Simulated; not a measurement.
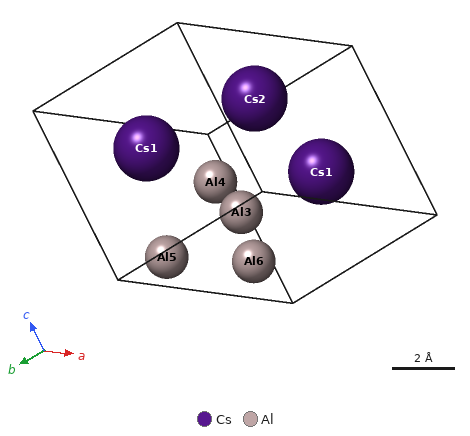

Fig. 1: The structure as given in the input (spheres-only view of the cell of the calculation, set on other vectors, seen at an oblique angle; atoms are numbered from 1 in the order of the input).

## CsAl2: geometry relaxation (part 1 of 2)

The run: geometry relaxation of CsAl2 (P1, 6 atoms in the cell). Method and program: DFT r2SCAN, scalar-relativistic, plane waves, PAW.

The structure was made by swapping elements on the sites of another compound; it need not be a known phase. The run did not end well. It belongs to a series of runs on one base structure; here: cubic Laves (C15) type (Fd-3m, No. 227); cell x1, atoms moved at random (sigma 0.1 Å) and cell strained at random (1.5 %), then relaxed without symmetry. Figures and captions count atoms from 1; the log counts them from 0 in places.

Output
```
Engine: dft, x86_64-unknown-linux-gnu
Pseudopotentials: kind: paw
Pseudopotential: Cs, paw, valence charge 9, recommended cutoff 500 eV (meta_gga), Cs.paw
Pseudopotential: Al, paw, valence charge 3, recommended cutoff 500 eV (meta_gga), Al.paw
Functional definition: r2SCAN
  parameter k0 = 0.174
  parameter k1 = 0.065
  parameter a1 = 4.9479
  exchange = r2scan_x(k0 = k0, k1 = k1, a1 = a1)
  correlation = r2scan_c
Crystal: 6 atoms, lattice volume = 171.769 Å³
Basis set: ecut = 500 eV, 4385 PW (Γ), exchange–correlation on 192×192×192 points (64 copies of the dense FFT grid, shifted against one another)
Bands: 21, of which v1, the nominal top of the filled ones, is band 15 counted from 1 (14 counted from 0)
Symmetry: 1 space group operations
Space group: P1 (ITA 1), of the structure as read, at distance tolerance 5.6e-5 Å
k-points: 112 of 216 (time reversal used)
Non-local potential: Cs, projectors of the file, l = 0: 3, l = 1: 2, l = 2: 2, l = 3: 2
Non-local potential: Al, projectors of the file, l = 0: 2, l = 1: 2, l = 2: 1
PAW form: soft (Blöchl's): semilocal exchange-correlation on the pseudo side does not see the compensation charge
PAW frozen core: Cs, regenerated for the run's functional (the file was generated under x = pbe(κ = 0.804, μ = 0.2195149727645171), c = pbe(β = 0.06672455060314922))
PAW frozen core: Al, regenerated for the run's functional (the file was generated under x = pbe(κ = 0.804, μ = 0.2195149727645171), c = pbe(β = 0.06672455060314922))
PAW one-centre angular grid: Cs, 302 points (default); XC on 160 Gauss nodes
PAW one-centre angular grid: Al, 302 points (default); XC on 160 Gauss nodes
Initial density: superposition of atomic densities (neutral atoms: chi_scale 0, normalization atom), corrected by the library's trained network
Initial wavefunctions: pseudopotential atomic-orbital guess
Functional: x = r2scan, c = r2scan; τ floored in thin density (d = 2e-4 eV/Å³)
SCF iter   1: F=—  HF=-13530.755190 eV  |F-HF|=—  |Δ(HF+E_count)|=         —  Δρ=3.17e-3  dr2=1.97e-2  dr2_τ=7.51e-3  ethr=1.77e-3  ⟨swp⟩=10.9  Hψ=16507  notcnv=0
preconditioner: auto → Kerker (q_TF=auto, 2.040 Å⁻¹)  [metal: Δε(μ)=0.010 eV  Ē_g=8.046 eV  σ=0.100 eV  W_gap=0.05  n_scr=24 (ndim 8)  ℏωp=14.4 eV  f_vac=0.000  D(μ)=2.25/eV (n_scr^D=14)]
SCF iter   2: F=—  HF=-13530.820113 eV  |F-HF|=—  |Δ(HF+E_count)|=   6.49e-2  Δρ=2.07e-3  dr2=8.45e-3  dr2_τ=2.08e-4  ethr=6.55e-5  ⟨swp⟩=2.0  Hψ=5362  notcnv=0  defer=97
SCF iter   3: F=—  HF=-13530.819458 eV  |F-HF|=—  |Δ(HF+E_count)|=   6.55e-4  Δρ=2.96e-4  dr2=2.29e-4  dr2_τ=8.31e-6  ethr=2.82e-5  ⟨swp⟩=2.2  Hψ=3035  notcnv=0  defer=97
SCF iter   4: F=—  HF=-13530.819519 eV  |F-HF|=—  |Δ(HF+E_count)|=   6.09e-5  Δρ=8.62e-5  dr2=1.62e-5  dr2_τ=4.04e-7  ethr=7.62e-7  ⟨swp⟩=2.3  Hψ=3810  notcnv=0  defer=97
SCF iter   5: F=—  HF=-13530.819502 eV  |F-HF|=—  |Δ(HF+E_count)|=   1.67e-5  Δρ=1.96e-5  dr2=1.18e-6  dr2_τ=3.11e-8  ethr=5.39e-8  ⟨swp⟩=2.4  Hψ=3716  notcnv=0  defer=97
SCF iter   6: F=-13530.819503 eV  HF=-13530.819503 eV  |F-HF|=2.08e-8  |Δ(HF+E_count)|=   5.08e-7  Δρ=5.34e-6  dr2=8.78e-8  dr2_τ=1.46e-9  ethr=3.33e-10  ⟨swp⟩=7.5  Hψ=13343  notcnv=0
SCF 1 converged in 6 iterations: F = -13530.819503 eV  dr2 = 8.78e-8
  greatest PAW one-centre occupation: 0.915 electrons in one spin orbital (limit 2), on the Cs atom at site 1 (counted from 0), in its partial waves of l = 0
relax step   1: F+E_penalty+E_count = -13530.81950287 eV  Δ(F+E_penalty+E_count) = +0.000e0 eV  max|allowed force component| = 1.001e0 eV/Å  Δτ_max = 0.0000 Å  P = +1.474 GPa  Ω = 171.769 Å³  (6 SCF iters, dr2 threshold 1.00e-7 eV, accepted)
Crystal: 6 atoms, lattice volume = 176.069 Å³
Basis set: ecut = 500 eV, 4499 PW (Γ), exchange–correlation on 192×192×192 points (64 copies of the dense FFT grid, shifted against one another)
Initial density: handed on by an earlier stage of this run
Initial wavefunctions: those handed on with the density
iter 1 solved again at ethr=2.01e-4 eV; its pass at ethr=3.10e-3 eV (dr2=6.03e-2 eV) is discarded
SCF iter   1: F=—  HF=-13530.854911 eV  |F-HF|=—  |Δ(HF+E_count)|=         —  Δρ=3.38e-3  dr2=5.74e-2  dr2_τ=1.49e-1  ethr=2.01e-4  ⟨swp⟩=1.9  Hψ=16837  notcnv=0
preconditioner: auto → Kerker (q_TF=auto, 2.031 Å⁻¹)  [metal: Δε(μ)=0.012 eV  Ē_g=7.986 eV  σ=0.100 eV  W_gap=0.07  n_scr=26 (ndim 8)  ℏωp=14.3 eV  f_vac=0.000  D(μ)=2.22/eV (n_scr^D=14)]
SCF iter   2: F=—  HF=-13531.035607 eV  |F-HF|=—  |Δ(HF+E_count)|=   1.81e-1  Δρ=1.85e-3  dr2=1.53e-2  dr2_τ=2.10e-4  ethr=1.91e-4  ⟨swp⟩=2.0  Hψ=4704  notcnv=0
SCF iter   3: F=—  HF=-13531.032762 eV  |F-HF|=—  |Δ(HF+E_count)|=   2.84e-3  Δρ=5.56e-4  dr2=2.13e-3  dr2_τ=5.67e-5  ethr=5.10e-5  ⟨swp⟩=2.1  Hψ=3790  notcnv=0
SCF iter   4: F=—  HF=-13531.032619 eV  |F-HF|=—  |Δ(HF+E_count)|=   1.44e-4  Δρ=3.02e-4  dr2=4.54e-4  dr2_τ=7.84e-6  ethr=7.10e-6  ⟨swp⟩=2.0  Hψ=3865  notcnv=0
SCF iter   5: F=—  HF=-13531.032632 eV  |F-HF|=—  |Δ(HF+E_count)|=   1.33e-5  Δρ=8.44e-5  dr2=2.84e-5  dr2_τ=3.72e-7  ethr=1.51e-6  ⟨swp⟩=2.1  Hψ=3856  notcnv=0
SCF iter   6: F=-13531.032636 eV  HF=-13531.032636 eV  |F-HF|=4.60e-8  |Δ(HF+E_count)|=   3.97e-6  Δρ=1.17e-5  dr2=4.55e-7  dr2_τ=1.37e-8  ethr=2.00e-9  ⟨swp⟩=6.7  Hψ=14508  notcnv=0
SCF 2 converged in 6 iterations: F = -13531.032636 eV  dr2 = 4.55e-7
relax step   2: F+E_penalty+E_count = -13531.03263610 eV  Δ(F+E_penalty+E_count) = -2.131e-1 eV  max|allowed force component| = 6.636e-2 eV/Å  Δτ_max = 0.1952 Å  P = +0.355 GPa  Ω = 176.069 Å³  energy of the carried Pulay correction = -9.675e-5 eV  (6 SCF iters, dr2 threshold 6.00e-7 eV, accepted)
Crystal: 6 atoms, lattice volume = 181.709 Å³
Basis set: ecut = 500 eV, 4639 PW (Γ), exchange–correlation on 192×192×192 points (64 copies of the dense FFT grid, shifted against one another)
iter 1 solved again at ethr=7.39e-5 eV; its pass at ethr=3.10e-3 eV (dr2=2.22e-2 eV) is discarded
SCF iter   1: F=—  HF=-13531.024613 eV  |F-HF|=—  |Δ(HF+E_count)|=         —  Δρ=2.48e-3  dr2=2.30e-2  dr2_τ=1.08e-2  ethr=7.39e-5  ⟨swp⟩=2.0  Hψ=16708  notcnv=0
preconditioner: auto → Kerker (q_TF=auto, 2.021 Å⁻¹)  [metal: Δε(μ)=0.046 eV  Ē_g=7.969 eV  σ=0.100 eV  W_gap=0.25  n_scr=26 (ndim 8)  ℏωp=14.0 eV  f_vac=0.000  D(μ)=3.24/eV (n_scr^D=14)]
SCF iter   2: F=—  HF=-13531.071777 eV  |F-HF|=—  |Δ(HF+E_count)|=   4.72e-2  Δρ=1.59e-3  dr2=9.26e-3  dr2_τ=2.31e-5  ethr=7.39e-5  ⟨swp⟩=2.0  Hψ=4696  notcnv=0
SCF iter   3: F=—  HF=-13531.071259 eV  |F-HF|=—  |Δ(HF+E_count)|=   5.18e-4  Δρ=2.53e-4  dr2=1.80e-4  dr2_τ=1.22e-5  ethr=3.09e-5  ⟨swp⟩=2.0  Hψ=2909  notcnv=0
SCF iter   4: F=—  HF=-13531.071521 eV  |F-HF|=—  |Δ(HF+E_count)|=   2.62e-4  Δρ=1.29e-4  dr2=4.92e-5  dr2_τ=4.88e-7  ethr=6.01e-7  ⟨swp⟩=2.2  Hψ=4022  notcnv=0
SCF iter   5: F=—  HF=-13531.071559 eV  |F-HF|=—  |Δ(HF+E_count)|=   3.86e-5  Δρ=2.63e-5  dr2=2.90e-6  dr2_τ=4.38e-8  ethr=1.64e-7  ⟨swp⟩=2.0  Hψ=3773  notcnv=0
SCF iter   6: F=-13531.071559 eV  HF=-13531.071559 eV  |F-HF|=1.50e-8  |Δ(HF+E_count)|=   3.84e-7  Δρ=8.66e-6  dr2=2.59e-7  dr2_τ=2.72e-9  ethr=2.00e-9  ⟨swp⟩=7.7  Hψ=12687  notcnv=0
SCF 3 converged in 6 iterations: F = -13531.071559 eV  dr2 = 2.59e-7
relax step   3: F+E_penalty+E_count = -13531.07155949 eV  Δ(F+E_penalty+E_count) = -3.892e-2 eV  max|allowed force component| = 1.095e-1 eV/Å  Δτ_max = 0.1396 Å  P = -0.131 GPa  Ω = 181.709 Å³  energy of the carried Pulay correction = -2.201e-4 eV  (6 SCF iters, dr2 threshold 6.00e-7 eV, accepted)
Crystal: 6 atoms, lattice volume = 187.369 Å³
Basis set: ecut = 500 eV, 4767 PW (Γ), exchange–correlation on 192×192×192 points (64 copies of the dense FFT grid, shifted against one another)
iter 1 solved again at ethr=2.31e-4 eV; its pass at ethr=3.10e-3 eV (dr2=6.94e-2 eV) is discarded
SCF iter   1: F=—  HF=-13531.094823 eV  |F-HF|=—  |Δ(HF+E_count)|=         —  Δρ=3.89e-3  dr2=7.19e-2  dr2_τ=1.58e-2  ethr=2.31e-4  ⟨swp⟩=2.0  Hψ=17009  notcnv=0
preconditioner: auto → Kerker (q_TF=auto, 2.010 Å⁻¹)  [metal: Δε(μ)=0.003 eV  Ē_g=7.971 eV  σ=0.100 eV  W_gap=0.02  n_scr=26 (ndim 8)  ℏωp=13.8 eV  f_vac=0.000  D(μ)=4.13/eV (n_scr^D=26)]
SCF iter   2: F=—  HF=-13531.150958 eV  |F-HF|=—  |Δ(HF+E_count)|=   5.61e-2  Δρ=2.40e-3  dr2=2.67e-2  dr2_τ=4.24e-5  ethr=2.31e-4  ⟨swp⟩=3.0  Hψ=4695  notcnv=0
SCF iter   3: F=—  HF=-13531.147825 eV  |F-HF|=—  |Δ(HF+E_count)|=   3.13e-3  Δρ=4.36e-4  dr2=8.71e-4  dr2_τ=1.68e-5  ethr=8.89e-5  ⟨swp⟩=2.0  Hψ=2899  notcnv=0
SCF iter   4: F=—  HF=-13531.148267 eV  |F-HF|=—  |Δ(HF+E_count)|=   4.41e-4  Δρ=1.85e-4  dr2=1.49e-4  dr2_τ=9.08e-7  ethr=2.90e-6  ⟨swp⟩=2.9  Hψ=4188  notcnv=0
SCF iter   5: F=—  HF=-13531.148258 eV  |F-HF|=—  |Δ(HF+E_count)|=   8.41e-6  Δρ=4.25e-5  dr2=7.33e-6  dr2_τ=1.48e-7  ethr=4.95e-7  ⟨swp⟩=2.8  Hψ=3861  notcnv=0
SCF iter   6: F=-13531.148260 eV  HF=-13531.148259 eV  |F-HF|=1.36e-7  |Δ(HF+E_count)|=   1.12e-6  Δρ=1.27e-5  dr2=4.99e-7  dr2_τ=5.02e-9  ethr=2.00e-9  ⟨swp⟩=5.9  Hψ=14213  notcnv=0
SCF 4 converged in 6 iterations: F = -13531.148260 eV  dr2 = 4.99e-7
relax step   4: F+E_penalty+E_count = -13531.14825956 eV  Δ(F+E_penalty+E_count) = -7.670e-2 eV  max|allowed force component| = 3.299e-1 eV/Å  Δτ_max = 0.1947 Å  P = +0.027 GPa  Ω = 187.369 Å³  energy of the carried Pulay correction = -3.400e-4 eV  (6 SCF iters, dr2 threshold 6.00e-7 eV, accepted)
Crystal: 6 atoms, lattice volume = 192.071 Å³
Basis set: ecut = 500 eV, 4875 PW (Γ), exchange–correlation on 192×192×192 points (64 copies of the dense FFT grid, shifted against one another)
iter 1 solved again at ethr=2.61e-4 eV; its pass at ethr=3.10e-3 eV (dr2=7.83e-2 eV) is discarded
SCF iter   1: F=—  HF=-13531.235736 eV  |F-HF|=—  |Δ(HF+E_count)|=         —  Δρ=3.93e-3  dr2=8.06e-2  dr2_τ=1.23e-2  ethr=2.61e-4  ⟨swp⟩=2.0  Hψ=16609  notcnv=0
preconditioner: auto → Kerker (q_TF=auto, 2.002 Å⁻¹)  [metal: Δε(μ)=0.019 eV  Ē_g=8.023 eV  σ=0.100 eV  W_gap=0.11  n_scr=26 (ndim 8)  ℏωp=13.7 eV  f_vac=0.000  D(μ)=3.74/eV (n_scr^D=14)]
SCF iter   2: F=—  HF=-13531.276248 eV  |F-HF|=—  |Δ(HF+E_count)|=   4.05e-2  Δρ=2.41e-3  dr2=3.04e-2  dr2_τ=4.17e-5  ethr=2.61e-4  ⟨swp⟩=2.1  Hψ=3618  notcnv=0
SCF iter   3: F=—  HF=-13531.271408 eV  |F-HF|=—  |Δ(HF+E_count)|=   4.84e-3  Δρ=4.75e-4  dr2=1.36e-3  dr2_τ=1.43e-5  ethr=1.01e-4  ⟨swp⟩=2.0  Hψ=2910  notcnv=0
SCF iter   4: F=—  HF=-13531.271785 eV  |F-HF|=—  |Δ(HF+E_count)|=   3.76e-4  Δρ=2.06e-4  dr2=2.08e-4  dr2_τ=9.92e-7  ethr=4.54e-6  ⟨swp⟩=2.5  Hψ=3693  notcnv=0
SCF iter   5: F=—  HF=-13531.271760 eV  |F-HF|=—  |Δ(HF+E_count)|=   2.44e-5  Δρ=4.83e-5  dr2=7.88e-6  dr2_τ=2.17e-7  ethr=6.95e-7  ⟨swp⟩=2.9  Hψ=3960  notcnv=0
SCF iter   6: F=-13531.271763 eV  HF=-13531.271763 eV  |F-HF|=1.74e-7  |Δ(HF+E_count)|=   2.49e-6  Δρ=1.28e-5  dr2=5.48e-7  dr2_τ=6.57e-9  ethr=2.00e-9  ⟨swp⟩=6.3  Hψ=14458  notcnv=0
SCF 5 converged in 6 iterations: F = -13531.271763 eV  dr2 = 5.48e-7
relax step   5: F+E_penalty+E_count = -13531.27176302 eV  Δ(F+E_penalty+E_count) = -1.235e-1 eV  max|allowed force component| = 5.491e-1 eV/Å  Δτ_max = 0.1946 Å  P = +0.581 GPa  Ω = 192.071 Å³  energy of the carried Pulay correction = -4.367e-4 eV  (6 SCF iters, dr2 threshold 6.00e-7 eV, accepted)
Crystal: 6 atoms, lattice volume = 196.524 Å³
Basis set: ecut = 500 eV, 4977 PW (Γ), exchange–correlation on 192×192×192 points (64 copies of the dense FFT grid, shifted against one another)
iter 1 solved again at ethr=1.24e-4 eV; its pass at ethr=3.10e-3 eV (dr2=3.72e-2 eV) is discarded
SCF iter   1: F=—  HF=-13531.377907 eV  |F-HF|=—  |Δ(HF+E_count)|=         —  Δρ=2.96e-3  dr2=3.87e-2  dr2_τ=1.01e-2  ethr=1.24e-4  ⟨swp⟩=2.0  Hψ=16356  notcnv=0
preconditioner: auto → Kerker (q_TF=auto, 1.995 Å⁻¹)  [metal: Δε(μ)=0.029 eV  Ē_g=8.103 eV  σ=0.100 eV  W_gap=0.16  n_scr=26 (ndim 8)  ℏωp=13.5 eV  f_vac=0.000  D(μ)=3.82/eV (n_scr^D=16)]
SCF iter   2: F=—  HF=-13531.423114 eV  |F-HF|=—  |Δ(HF+E_count)|=   4.52e-2  Δρ=1.87e-3  dr2=1.56e-2  dr2_τ=3.20e-5  ethr=1.24e-4  ⟨swp⟩=3.0  Hψ=4688  notcnv=0
SCF iter   3: F=—  HF=-13531.421069 eV  |F-HF|=—  |Δ(HF+E_count)|=   2.05e-3  Δρ=3.82e-4  dr2=9.84e-4  dr2_τ=1.21e-5  ethr=5.22e-5  ⟨swp⟩=2.0  Hψ=2904  notcnv=0
SCF iter   4: F=—  HF=-13531.421286 eV  |F-HF|=—  |Δ(HF+E_count)|=   2.18e-4  Δρ=1.99e-4  dr2=1.89e-4  dr2_τ=9.07e-7  ethr=3.28e-6  ⟨swp⟩=2.0  Hψ=3131  notcnv=0
SCF iter   5: F=—  HF=-13531.421279 eV  |F-HF|=—  |Δ(HF+E_count)|=   7.48e-6  Δρ=4.47e-5  dr2=8.73e-6  dr2_τ=1.55e-7  ethr=6.30e-7  ⟨swp⟩=2.9  Hψ=4291  notcnv=0
SCF iter   6: F=—  HF=-13531.421281 eV  |F-HF|=—  |Δ(HF+E_count)|=   1.88e-6  Δρ=1.34e-5  dr2=8.14e-7  dr2_τ=4.12e-9  ethr=2.91e-8  ⟨swp⟩=2.9  Hψ=3939  notcnv=0
SCF iter   7: F=-13531.421281 eV  HF=-13531.421281 eV  |F-HF|=1.59e-8  |Δ(HF+E_count)|=   3.61e-7  Δρ=3.65e-6  dr2=7.84e-8  dr2_τ=4.18e-10  ethr=2.00e-9  ⟨swp⟩=7.4  Hψ=12263  notcnv=0
SCF 6 converged in 7 iterations: F = -13531.421281 eV  dr2 = 7.84e-8
relax step   6: F+E_penalty+E_count = -13531.42128096 eV  Δ(F+E_penalty+E_count) = -1.495e-1 eV  max|allowed force component| = 5.993e-1 eV/Å  Δτ_max = 0.1937 Å  P = +1.167 GPa  Ω = 196.524 Å³  energy of the carried Pulay correction = -5.261e-4 eV  (7 SCF iters, dr2 threshold 6.00e-7 eV, accepted)
Crystal: 6 atoms, lattice volume = 203.145 Å³
Basis set: ecut = 500 eV, 5165 PW (Γ), exchange–correlation on 192×192×192 points (64 copies of the dense FFT grid, shifted against one another)
iter 1 solved again at ethr=1.02e-4 eV; its pass at ethr=3.10e-3 eV (dr2=3.06e-2 eV) is discarded
SCF iter   1: F=—  HF=-13531.539976 eV  |F-HF|=—  |Δ(HF+E_count)|=         —  Δρ=2.81e-3  dr2=3.23e-2  dr2_τ=1.18e-2  ethr=1.02e-4  ⟨swp⟩=2.0  Hψ=16667  notcnv=0
preconditioner: auto → Kerker (q_TF=auto, 1.984 Å⁻¹)  [metal: Δε(μ)=0.016 eV  Ē_g=8.170 eV  σ=0.100 eV  W_gap=0.09  n_scr=26 (ndim 8)  ℏωp=13.3 eV  f_vac=0.000  D(μ)=4.35/eV (n_scr^D=26)]
SCF iter   2: F=—  HF=-13531.607236 eV  |F-HF|=—  |Δ(HF+E_count)|=   6.73e-2  Δρ=1.78e-3  dr2=1.23e-2  dr2_τ=3.16e-5  ethr=1.02e-4  ⟨swp⟩=2.0  Hψ=4663  notcnv=0
SCF iter   3: F=—  HF=-13531.606046 eV  |F-HF|=—  |Δ(HF+E_count)|=   1.19e-3  Δρ=3.52e-4  dr2=7.67e-4  dr2_τ=1.17e-5  ethr=4.09e-5  ⟨swp⟩=2.2  Hψ=2872  notcnv=0
SCF iter   4: F=—  HF=-13531.606256 eV  |F-HF|=—  |Δ(HF+E_count)|=   2.11e-4  Δρ=1.72e-4  dr2=1.62e-4  dr2_τ=9.44e-7  ethr=2.56e-6  ⟨swp⟩=2.1  Hψ=3144  notcnv=0
SCF iter   5: F=—  HF=-13531.606264 eV  |F-HF|=—  |Δ(HF+E_count)|=   7.47e-6  Δρ=4.78e-5  dr2=1.45e-5  dr2_τ=1.31e-7  ethr=5.41e-7  ⟨swp⟩=2.2  Hψ=3381  notcnv=0
SCF iter   6: F=—  HF=-13531.606267 eV  |F-HF|=—  |Δ(HF+E_count)|=   3.05e-6  Δρ=1.69e-5  dr2=1.63e-6  dr2_τ=6.53e-9  ethr=4.82e-8  ⟨swp⟩=2.4  Hψ=3739  notcnv=0
SCF iter   7: F=-13531.606268 eV  HF=-13531.606268 eV  |F-HF|=8.06e-8  |Δ(HF+E_count)|=   7.06e-7  Δρ=5.88e-6  dr2=2.29e-7  dr2_τ=1.02e-9  ethr=2.00e-9  ⟨swp⟩=7.0  Hψ=12125  notcnv=0
SCF 7 converged in 7 iterations: F = -13531.606268 eV  dr2 = 2.29e-7
  greatest PAW one-centre occupation: 0.914 electrons in one spin orbital (limit 2), on the Cs atom at site 1 (counted from 0), in its partial waves of l = 0
relax step   7: F+E_penalty+E_count = -13531.60626775 eV  Δ(F+E_penalty+E_count) = -1.850e-1 eV  max|allowed force component| = 3.630e-1 eV/Å  Δτ_max = 0.2000 Å  P = +1.325 GPa  Ω = 203.145 Å³  energy of the carried Pulay correction = -6.551e-4 eV  (7 SCF iters, dr2 threshold 6.00e-7 eV, accepted)
Crystal: 6 atoms, lattice volume = 218.979 Å³
Basis set: ecut = 500 eV, 5547 PW (Γ), exchange–correlation on 192×192×192 points (64 copies of the dense FFT grid, shifted against one another)
iter 1 solved again at ethr=1.55e-4 eV; its pass at ethr=3.10e-3 eV (dr2=4.66e-2 eV) is discarded
SCF iter   1: F=—  HF=-13531.576662 eV  |F-HF|=—  |Δ(HF+E_count)|=         —  Δρ=3.27e-3  dr2=4.66e-2  dr2_τ=2.46e-2  ethr=1.55e-4  ⟨swp⟩=2.0  Hψ=16985  notcnv=0
preconditioner: auto → Kerker (q_TF=auto, 1.959 Å⁻¹)  [metal: Δε(μ)=0.011 eV  Ē_g=8.194 eV  σ=0.100 eV  W_gap=0.06  n_scr=26 (ndim 8)  ℏωp=12.8 eV  f_vac=0.000  D(μ)=4.53/eV (n_scr^D=26)]
SCF iter   2: F=—  HF=-13531.767185 eV  |F-HF|=—  |Δ(HF+E_count)|=   1.91e-1  Δρ=2.05e-3  dr2=1.70e-2  dr2_τ=5.31e-5  ethr=1.55e-4  ⟨swp⟩=2.0  Hψ=4708  notcnv=0
SCF iter   3: F=—  HF=-13531.765622 eV  |F-HF|=—  |Δ(HF+E_count)|=   1.56e-3  Δρ=4.37e-4  dr2=9.48e-4  dr2_τ=2.89e-5  ethr=5.67e-5  ⟨swp⟩=2.4  Hψ=2927  notcnv=0
SCF iter   4: F=—  HF=-13531.765888 eV  |F-HF|=—  |Δ(HF+E_count)|=   2.66e-4  Δρ=1.69e-4  dr2=1.42e-4  dr2_τ=1.40e-6  ethr=3.16e-6  ⟨swp⟩=2.4  Hψ=3336  notcnv=0
SCF iter   5: F=—  HF=-13531.765904 eV  |F-HF|=—  |Δ(HF+E_count)|=   1.62e-5  Δρ=4.50e-5  dr2=1.59e-5  dr2_τ=1.27e-7  ethr=4.74e-7  ⟨swp⟩=2.6  Hψ=3752  notcnv=0
SCF iter   6: F=—  HF=-13531.765907 eV  |F-HF|=—  |Δ(HF+E_count)|=   2.34e-6  Δρ=1.51e-5  dr2=1.49e-6  dr2_τ=5.12e-9  ethr=5.30e-8  ⟨swp⟩=2.9  Hψ=3896  notcnv=0
SCF iter   7: F=-13531.765907 eV  HF=-13531.765907 eV  |F-HF|=2.67e-8  |Δ(HF+E_count)|=   3.50e-7  Δρ=4.37e-6  dr2=1.27e-7  dr2_τ=1.53e-9  ethr=2.00e-9  ⟨swp⟩=6.9  Hψ=12257  notcnv=0
SCF 8 converged in 7 iterations: F = -13531.765907 eV  dr2 = 1.27e-7
relax step   8: F+E_penalty+E_count = -13531.76590689 eV  Δ(F+E_penalty+E_count) = -1.596e-1 eV  max|allowed force component| = 3.227e-1 eV/Å  Δτ_max = 0.2000 Å  P = +0.614 GPa  Ω = 218.979 Å³  energy of the carried Pulay correction = -9.461e-4 eV  (7 SCF iters, dr2 threshold 6.00e-7 eV, accepted)
Crystal: 6 atoms, lattice volume = 231.704 Å³
Basis set: ecut = 500 eV, 5901 PW (Γ), exchange–correlation on 192×192×192 points (64 copies of the dense FFT grid, shifted against one another)
iter 1 solved again at ethr=3.42e-4 eV; its pass at ethr=3.10e-3 eV (dr2=1.03e-1 eV) is discarded
```

The r2SCAN cell relaxation behind this (6 atoms in its input) was stopped at its time limit after 7.2 min of wall time on one thread of Intel Xeon 6975P-C (Granite Rapids), with a peak memory of 1.1 GiB. The command was `dft run input.yaml --threads 1 --pin off --max-ram 2560MiB --backend cpu --events-out ev --progress --plain --runs-dir out`. The host was shared, and the program was a development build.
